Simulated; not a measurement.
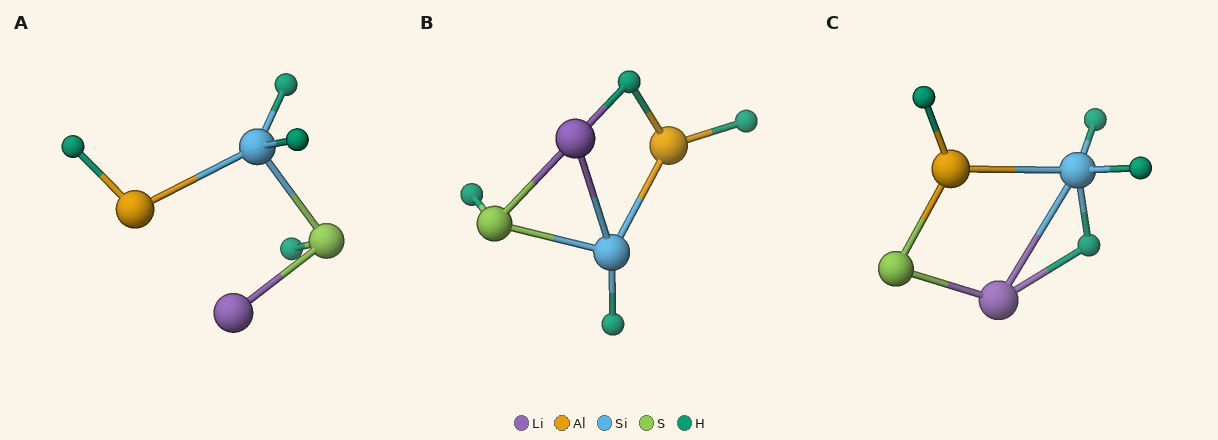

3 stationary structures of one formula. Geometries: PBE0-D4/def2-TZVP. Electronic energies: RHF-CCSD(T) (frozen core)/def2-TZVPP, without zero-point energy. No frequency run is at hand to confirm each as a minimum. Each is one conformer, not always the lowest.

**Which is lowest in energy, and by how much?**

C is lowest (Cs); B lies 177.4 kJ/mol above it (C1), A lies 196.5 kJ/mol above it (C1).

Cost: 3 timed runs behind this (CCSD(T)/def2-TZVPP; inputs of 8 atoms) needed 41 to 44 s of wall time each, on 2 threads of Arm Neoverse V2. The hosts were shared, and the program was a development build.
